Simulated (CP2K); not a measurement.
# C2H3B (SMILES B1C=C1) at GFN1-xTB

Aim: the energy difference between two shapes of C2H3B at GFN1-xTB, from 2 runs. 

Program for the calculation: CP2K 2026.2.

2 further runs of the same task are left out: 1 that didn't finish, 1 set aside as unsound or not needed.

### 1 Starting point

C2H3B has 6 atoms, charge 0, and is taken as a singlet. As SMILES, `B1C=C1`. The shape is that of a GFN2-xTB optimisation.

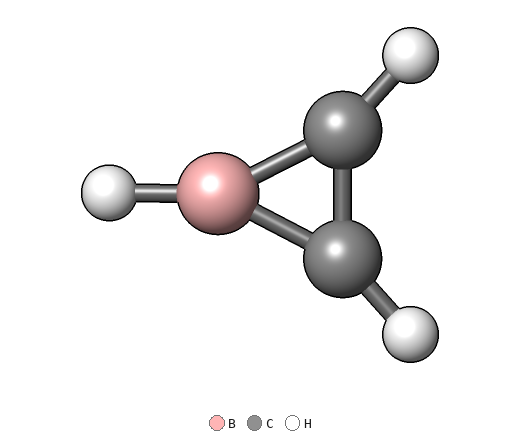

Viewed from a chosen angle; boron pink, carbon grey, hydrogen white.

### 2 Energy and gradient at GFN1-xTB

The input, molecule.xyz:

```xyz
6

B     -0.897340     0.053910    -0.232670
C      0.544820    -0.084810    -0.554930
C      0.213770     0.039360     0.751280
H     -2.010150     0.120770    -0.520510
H      1.434170    -0.200370    -1.140930
H      0.714730     0.071130     1.697750
```

The input, calc.inp:

```
&FORCE_EVAL
 METHOD Quickstep
 &DFT
  &QS
   METHOD XTB
   EPS_DEFAULT 1.0E-10
   &XTB
    GFN_TYPE 1
    CHECK_ATOMIC_CHARGES F
   &END
  &END
  &POISSON
   PERIODIC NONE
   POISSON_SOLVER ANALYTIC
  &END
  &SCF
   SCF_GUESS ATOMIC
   EPS_SCF 1.0E-06
   MAX_SCF 80
   ADDED_MOS 8
   &DIAGONALIZATION
    ALGORITHM STANDARD
   &END
   &MIXING
    METHOD DIRECT_P_MIXING
    ALPHA 0.4
   &END
   &SMEAR ON
    METHOD FERMI_DIRAC
    ELECTRONIC_TEMPERATURE [K] 300
   &END
  &END
  &PRINT
   &MOMENTS
    PERIODIC F
    REFERENCE COM
    MAX_MOMENT 1
   &END
   &MO ON
    ENERGIES T
    OCCUPATION_NUMBERS T
    NDIGITS 6
    &EACH
     QS_SCF 0
    &END
    ADD_LAST NUMERIC
   &END
   &HIRSHFELD OFF
   &END
  &END
 &END
 &SUBSYS
  &CELL
   ABC 11.4 8.3 10.8
   PERIODIC NONE
  &END
  &TOPOLOGY
   COORD_FILE_NAME molecule.xyz
   COORD_FILE_FORMAT XYZ
   &CENTER_COORDINATES
   &END
  &END
 &END
 &PRINT
  &FORCES ON
  &END
 &END
&END

&GLOBAL
 PROJECT calc
 RUN_TYPE ENERGY_FORCE
 PRINT_LEVEL MEDIUM
&END
```

Run with:

```bash
$ OMP_NUM_THREADS=1 cp2k.psmp -i calc.inp > calc.out 2>&1
```

Log (excerpt; [...] marks lines left out):

```text
CP2K| version string:                                       CP2K version 2026.2
[...]
 GLOBAL| Method name                                                        CP2K
[...]
 GLOBAL| Run type                                                   ENERGY_FORCE
[...]
                             - Atoms:                                          6
[...]
                             - Spherical basis functions:                     18
[...]
 Number of electrons:                                                         14
[...]
     1 P_Mix/Diag. 0.40E+00    0.0     0.03916688        -7.1496789442 -7.15E+00
[...]
    10 DIIS/Diag.  0.19E-06    0.0     0.00000028        -7.1500145644 -3.54E-12
  *** SCF run converged in    10 steps ***
[...]
  Fermi energy:                                                -0.28567998774092
[...]
 TB_DIPOLE| Moment [Debye]          0.13705758      -0.00831379       0.03523581
 TB_DIPOLE| Derivative [a.u.]       0.00000000       0.00000000       0.00000000
[...]
 ENERGY| Total FORCE_EVAL ( QS ) energy [hartree]             -7.150014564367124
 FORCES| Atomic forces [hartree/bohr]
 FORCES|   Atom     x               y               z               |f|
 FORCES|      1  1.10688773E-02 -6.57766882E-04  2.88592661E-03   1.14578041E-02
 FORCES|      2 -3.17924598E-03 -4.67671790E-04 -8.53382714E-03   9.11880077E-03
 FORCES|      3 -6.82937151E-03  1.05565985E-03  5.97358717E-03   9.13446641E-03
 FORCES|      4 -3.59423979E-03  2.14500876E-04 -9.50621570E-04   3.72401016E-03
 FORCES|      5  1.92592032E-03 -2.85870406E-04 -2.26779784E-03   2.98894597E-03
 FORCES|      6  6.08059609E-04  1.41148354E-04  2.89273276E-03   2.95931786E-03
 FORCES| Sum    -6.07153217E-17  1.22243795E-17  8.50014503E-17
 FORCES| Total atomic force                                       1.05171442E-16
[...]
```

Run time: 1.3 s. Hardware: 1 thread of Intel Xeon Platinum 8259CL at 2.50GHz (Skylake/Cascade Lake), shared host; peak memory 0.19 GiB.

### 3 The distorted shape at the same level

The input, molecule.xyz:

```xyz
6

B     -0.971387    -0.003223    -0.101795
C      0.609340    -0.064726    -0.524139
C      0.203669    -0.014871     0.755991
H     -1.921606     0.088008    -0.471701
H      1.288198    -0.243165    -1.084045
H      0.724562     0.008618     1.734331
```

The input, qs.inp:

```
&GLOBAL
  PROJECT qs
  RUN_TYPE ENERGY_FORCE
  PRINT_LEVEL MEDIUM
&END

&FORCE_EVAL
  METHOD QUICKSTEP
  &DFT
    CHARGE 0
    MULTIPLICITY 1
    &QS
      METHOD XTB
      EPS_DEFAULT 1.0E-10
      &XTB
        GFN_TYPE 1
        CHECK_ATOMIC_CHARGES F
      &END
    &END
    &POISSON
      PERIODIC NONE
      POISSON_SOLVER ANALYTIC
    &END
    # self-consistent field
    &SCF
      SCF_GUESS ATOMIC
      EPS_SCF 1.0E-06
      MAX_SCF 80
      ADDED_MOS 8
      &DIAGONALIZATION
        ALGORITHM STANDARD
      &END
      &MIXING
        METHOD DIRECT_P_MIXING
        ALPHA 0.4
      &END
      &SMEAR ON
        METHOD FERMI_DIRAC
        ELECTRONIC_TEMPERATURE [K] 300
      &END
    &END
    &PRINT
      &MOMENTS
        PERIODIC F
        REFERENCE COM
        MAX_MOMENT 1
      &END
      &MO ON
        ENERGIES T
        OCCUPATION_NUMBERS T
        NDIGITS 6
        &EACH
          QS_SCF 0
        &END
        ADD_LAST NUMERIC
      &END
      &HIRSHFELD OFF
      &END
    &END
  &END
  # structure
  &SUBSYS
    &CELL
      ABC [angstrom] 11.2 8.3 10.8
      PERIODIC NONE
    &END
    &TOPOLOGY
      COORD_FILE_NAME molecule.xyz
      COORD_FILE_FORMAT XYZ
      &CENTER_COORDINATES
      &END
    &END
  &END
  &PRINT
    &FORCES ON
    &END
  &END
&END
```

Run with:

```bash
$ OMP_NUM_THREADS=1 cp2k.psmp qs.inp > qs.out
```

Log (excerpt; [...] marks lines left out):

```text
CP2K| version string:                                       CP2K version 2026.2
[...]
 GLOBAL| Method name                                                        CP2K
[...]
 GLOBAL| Run type                                                   ENERGY_FORCE
[...]
                             - Atoms:                                          6
[...]
                             - Spherical basis functions:                     18
[...]
 Number of electrons:                                                         14
[...]
     1 P_Mix/Diag. 0.40E+00    0.0     0.05850644        -7.0946607163 -7.09E+00
[...]
    10 DIIS/Diag.  0.14E-06    0.0     0.00000022        -7.0954527930 -2.29E-12
  *** SCF run converged in    10 steps ***
[...]
  Fermi energy:                                                -0.29292552777296
[...]
 TB_DIPOLE| Moment [Debye]         -0.13353763      -0.04640331      -0.04076969
 TB_DIPOLE| Derivative [a.u.]       0.00000000       0.00000000       0.00000000
[...]
 ENERGY| Total FORCE_EVAL ( QS ) energy [hartree]             -7.095452793048976
 FORCES| Atomic forces [hartree/bohr]
 FORCES|   Atom     x               y               z               |f|
 FORCES|      1  1.40347031E-01 -5.38785118E-03  8.53406815E-03   1.40709447E-01
 FORCES|      2 -2.23593436E-01  3.22427176E-02  1.24493075E-01   2.57938254E-01
 FORCES|      3  1.90023410E-02  3.95974906E-03  4.44244533E-02   4.84798992E-02
 FORCES|      4 -9.30858739E-02  6.87612022E-03 -3.32996106E-02   9.91015894E-02
 FORCES|      5  1.67452312E-01 -3.62382214E-02 -1.31393259E-01   2.15911264E-01
 FORCES|      6 -1.01223751E-02 -1.45251422E-03 -1.27587271E-02   1.63510670E-02
 FORCES| Sum     6.76542156E-17 -3.20923843E-17  9.71445147E-17
 FORCES| Total atomic force                                       1.22654273E-16
[...]
```

Wall time 1.1 s (1 thread of Intel Xeon Platinum 8259CL at 2.50GHz (Skylake/Cascade Lake), shared host); peak memory 0.19 GiB.

### 4 Summary of results

At GFN1-xTB:

```
                                                  quantity         value
                                 first shape: total energy   -7.15001 Eh
    first shape: dipole moment (from atomic charges alone)        0.14 D
                                  first shape: HOMO energy     -11.54 eV
                                  first shape: LUMO energy      -6.86 eV
                                first shape: HOMO–LUMO gap       4.68 eV
                            first shape: dispersion energy  -3.00 kJ/mol
                     first shape: largest force on an atom    0.589 eV/Å
                             distorted shape: total energy   -7.09545 Eh
distorted shape: dipole moment (from atomic charges alone)        0.15 D
                              distorted shape: HOMO energy     -10.97 eV
                              distorted shape: LUMO energy      -7.06 eV
                            distorted shape: HOMO–LUMO gap       3.91 eV
                        distorted shape: dispersion energy  -3.01 kJ/mol
                 distorted shape: largest force on an atom   13.264 eV/Å
                    energy change with the atoms displaced      1.485 eV
```

In words: With the atoms displaced the energy rises by 1.48 eV (143 kJ/mol). The first shape isn't relaxed at this level, so the change isn't measured from a minimum. The largest force (first shape) is 0.59 eV/Å: the shape isn't a stationary point for this species at this level. The dipole (first shape) comes from point charges on the atoms alone, without atomic dipoles, so it is partial. The dipole (distorted shape) comes from point charges on the atoms alone, without atomic dipoles, so it is partial.
